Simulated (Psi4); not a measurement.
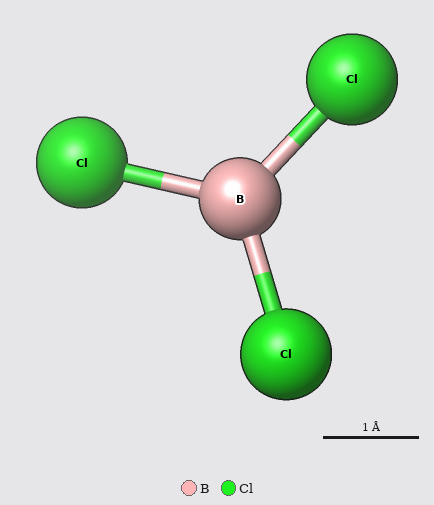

Fig. 1: The input geometry (ball-and-stick view, seen on its broad side).

**Single-point calculation, with input and output: BCl$_{3}$**

System: BCl$_{3}$, SMILES ClB(Cl)Cl.
Method: wB97M-V/def2-SVPD, RKS (Psi4 1.11).

The geometry comes from this level: GFN2-xTB.

Input (job.in)
```
memory 1600 MB

molecule {
  B
  Cl 1 1.721874
  Cl 1 1.722801 2 120.02893
  Cl 1 1.723984 2 119.996 3 179.38103
  symmetry c1
}

set basis def2-SVPD
set puream true
set e_convergence 1e-09
set d_convergence 1e-08
set scf_type pk
set dft_radial_points 99
set dft_spherical_points 590

energy('wb97m-v')
```

Run as:
```bash
psi4 -i job.in -o job.out -n 1
```

Output
```
Psi4 1.11 release

   => Loading Basis Set <=

    Name: DEF2-SVPD
    Role: ORBITAL
    Keyword: BASIS

         ---------------------------------------------------------
                                   SCF
                              RKS Reference
                        1 Threads,   1525 MiB Core
         ---------------------------------------------------------

  ==> Geometry <==

    Molecular point group: c1
    Full point group: C1

    Geometry (in Angstrom), charge = 0, multiplicity = 1:

       Center              X                  Y                   Z               Mass
    ------------   -----------------  -----------------  -----------------  -----------------
         B           -0.004865846401     0.000432205916     0.000653878413    11.009305360000
         CL          -0.004865846401     0.000432205916     1.722527878413    34.968852682000
         CL          -0.004865846401     1.491986505837    -0.861499852652    34.968852682000
         CL           0.011263615778    -1.492554783901    -0.861233887451    34.968852682000

  Running in c1 symmetry.

  Rotational constants: A =      0.10831  B =      0.10823  C =      0.05414 [cm^-1]
  Rotational constants: A =   3247.12236  B =   3244.67237  C =   1622.95145 [MHz]
  Nuclear repulsion =  232.068637666342681

  Charge       = 0
  Multiplicity = 1
  Electrons    = 56
  Nalpha       = 28
  Nbeta        = 28

  ==> Algorithm <==

  SCF Algorithm Type is PK.
  DIIS enabled.
  MOM disabled.
  Fractional occupation disabled.
  Guess Type is SAD.
  Energy threshold   = 1.00e-09
  Density threshold  = 1.00e-08
  Integral threshold = 1.00e-12

  ==> Primary Basis <==

  Basis Set: DEF2-SVPD
    Blend: DEF2-SVPD
    Number of shells: 41
    Number of basis functions: 101
    Number of Cartesian functions: 109
    Spherical Harmonics?: true
    Max angular momentum: 2

  ==> DFT Potential <==

   => LibXC <=

    Version 7.1.2

   => Composite Functional: WB97M-V <=

    wB97M-V Hyb-GGA Exchange-Correlation Functional

    Deriv               =              1
    GGA                 =           TRUE
    Meta                =           TRUE

    Exchange Hybrid     =           TRUE
    MP2 Hybrid          =          FALSE

   => Exchange-Correlation Functionals <=

    1.0000   wB97M-V exchange-correlation functional

   => Exact (HF) Exchange <=

    0.8500            HF,LR [omega = 0.3000]
    0.1500               HF

   => LibXC Density Thresholds  <==

    XC_HYB_MGGA_XC_WB97M_V:  1.00E-13

   => VV10 Non-Local Parameters <=

    VV10 B              =     6.0000E+00
    VV10 C              =     1.0000E-02

   => Molecular Quadrature <=

    Radial Scheme          =       TREUTLER
    Pruning Scheme         =           NONE
    Nuclear Scheme         =       TREUTLER

    Blocking Scheme        =         OCTREE
    BS radius alpha        =              1
    Pruning alpha          =              1
    Radial Points          =             99
    Spherical Points       =            590
    Total Points           =         223696
    Total Blocks           =           1762
    Max Points             =            256
    Max Functions          =             95
    Weights Tolerance      =       1.00E-15

  ==> Integral Setup <==

  Using in-core PK algorithm.
   Calculation information:
      Number of atoms:                   4
      Number of AO shells:              41
      Number of primitives:             77
      Number of atomic orbitals:       109
      Number of basis functions:       101

      Integral cutoff                 1.00e-12
      Number of threads:                 1

  Performing in-core PK
  Using 39806928 doubles for integral storage.
  We computed 342720 shell quartets total.
  Whereas there are 371091 unique shell quartets.

  Computing range-separated integrals for PK
  We computed 342720 wK shell quartets total.
  Whereas there are 371091 wK unique shell quartets.

  ==> DiskJK: Disk-Based J/K Matrices <==

    J tasked:                  Yes
    K tasked:                  Yes
    wK tasked:                 Yes
    Omega:               3.000E-01
    Memory [MiB]:              793
    Schwarz Cutoff:          1E-12

  Cached 25.0% of DFT collocation blocks in 0.337 [GiB].

  Minimum eigenvalue in the overlap matrix is 5.6880443027E-04.
  Reciprocal condition number of the overlap matrix is 8.1214527001E-05.
    Using symmetric orthogonalization.

  ==> Pre-Iterations <==

  SCF Guess: Superposition of Atomic Densities via on-the-fly atomic UHF (no occupation information).

   -------------------------
    Irrep   Nso     Nmo
   -------------------------
     A        101     101
   -------------------------
    Total     101     101
   -------------------------

  ==> Iterations <==

                        Total Energy        Delta E     RMS |[F,P]|

   @RKS iter SAD: -1405.08937494173119   -1.40509e+03   0.00000e+00
   @RKS iter   1: -1405.05068128247672    3.86937e-02   2.35360e-03 ADIIS/DIIS
   @RKS iter   2: -1405.06776225675003   -1.70810e-02   1.50694e-03 ADIIS/DIIS
   @RKS iter   3: -1405.07799082184579   -1.02286e-02   2.67220e-04 ADIIS/DIIS
   @RKS iter   4: -1405.07843653313012   -4.45711e-04   6.05702e-05 DIIS
   @RKS iter   5: -1405.07847942209014   -4.28890e-05   7.07319e-06 DIIS
   @RKS iter   6: -1405.07848031388653   -8.91796e-07   1.03454e-06 DIIS
   @RKS iter   7: -1405.07848033396476   -2.00782e-08   2.15967e-07 DIIS
   @RKS iter   8: -1405.07848033460732   -6.42558e-10   8.29254e-08 DIIS
   @RKS iter   9: -1405.07848033467076   -6.34373e-11   2.09640e-08 DIIS
   @RKS iter  10: -1405.07848033467462   -3.86535e-12   3.11090e-09 DIIS
  Energy and wave function converged.

  ==> Post-Iterations <==

   Electrons on quadrature grid:
      Ntotal   =   55.9999997422 ; deviation = -2.578e-07

    Orbital Energies [Eh]
    ---------------------

    Doubly Occupied:

       1A   -101.882344     2A   -101.882206     3A   -101.882039
       4A     -9.681329     5A     -9.681178     6A     -9.680993
       7A     -7.391092     8A     -7.390944     9A     -7.390764
      10A     -7.386188    11A     -7.386037    12A     -7.385852
      13A     -7.384315    14A     -7.384168    15A     -7.383986
      16A     -7.067024    17A     -1.030393    18A     -0.976802
      19A     -0.976480    20A     -0.643227    21A     -0.570818
      22A     -0.570709    23A     -0.527654    24A     -0.458049
      25A     -0.458031    26A     -0.450020    27A     -0.449825
      28A     -0.420130

    Virtual:

      29A      0.011348    30A      0.022701    31A      0.071839
      32A      0.071884    33A      0.089402    34A      0.092588
      35A      0.092675    36A      0.096677    37A      0.115741
      38A      0.115836    39A      0.140442    40A      0.166673
      41A      0.191834    42A      0.191864    43A      0.193127
      44A      0.215569    45A      0.215890    46A      0.217695
      47A      0.217853    48A      0.253918    49A      0.305750
      50A      0.305828    51A      0.358221    52A      0.358293
      53A      0.359376    54A      0.375042    55A      0.376054
      56A      0.376162    57A      0.406899    58A      0.406914
      59A      0.409527    60A      0.409573    61A      0.415179
      62A      0.420978    63A      0.441588    64A      0.454434
      65A      0.500966    66A      0.501045    67A      0.621255
      68A      0.621322    69A      0.681860    70A      0.931582
      71A      0.931876    72A      0.937312    73A      0.969035
      74A      0.969512    75A      0.979484    76A      0.979493
      77A      1.013445    78A      1.043959    79A      1.044055
      80A      1.045965    81A      1.051064    82A      1.055363
      83A      1.078041    84A      1.078127    85A      1.096195
      86A      1.193316    87A      1.193342    88A      1.250191
      89A      1.277657    90A      1.277809    91A      1.290359
      92A      1.359504    93A      1.359562    94A      1.395434
      95A      1.427890    96A      1.428564    97A      1.636446
      98A      1.636657    99A      1.793293   100A      1.815959
     101A      1.816042

    Final Occupation by Irrep:
              A
    DOCC [    28 ]
    NA   [    28 ]
    NB   [    28 ]

  @RKS Final Energy: -1405.07848033467462

   => Energetics <=

    Nuclear Repulsion Energy =            232.0686376663426813
    One-Electron Energy =               -2399.9912117952781045
    Two-Electron Energy =                 830.9911023928216309
    DFT Exchange-Correlation Energy =     -68.3771983289071699
    Empirical Dispersion Energy =           0.0000000000000000
    VV10 Nonlocal Energy =                  0.2301897303463055
    Total Energy =                      -1405.0784803346746230

Computation Completed

Properties will be evaluated at   0.000000,   0.000000,   0.000000 [a0]

Properties computed using the SCF density matrix

 Multipole Moments:

 ------------------------------------------------------------------------------------
     Multipole            Electronic (a.u.)      Nuclear  (a.u.)        Total (a.u.)
 ------------------------------------------------------------------------------------

 L = 1.  Multiply by 2.5417464519 to convert [e a0] to [Debye]
 Dipole X            :         -0.0057170            0.0032380           -0.0024790
 Dipole Y            :          0.0025449           -0.0002876            0.0022573
 Dipole Z            :          0.0037930           -0.0004351            0.0033579
 Magnitude           :                                                    0.0047451

 ------------------------------------------------------------------------------------

	total time  =         29 seconds =       0.48 minutes

    Psi4 run time: 0:00:28.58
```

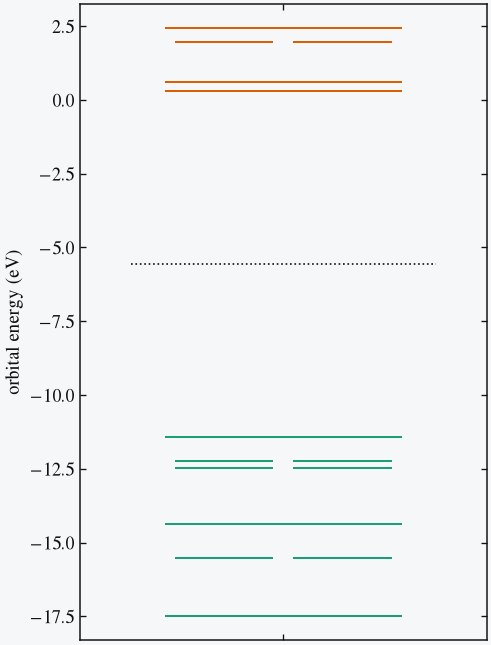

Fig. 2: Orbital energies near the frontier; the dotted line parts filled from empty levels, and levels within 0.02 eV of each other stand side by side. Highest filled −11.43 eV, lowest empty 0.31 eV, 11.74 eV apart.

Key numbers

- outcome: converged
- total energy: −1405.078480 hartree
- basis functions: 101
- HOMO: −11.43 eV
- LUMO: 0.31 eV
- dipole moment: 0.01 D
- hardware: 1 thread of Intel Xeon (Granite Rapids), 16 GiB of memory available, shared host
- wall time: 29 s
- peak memory: 0.86 GiB
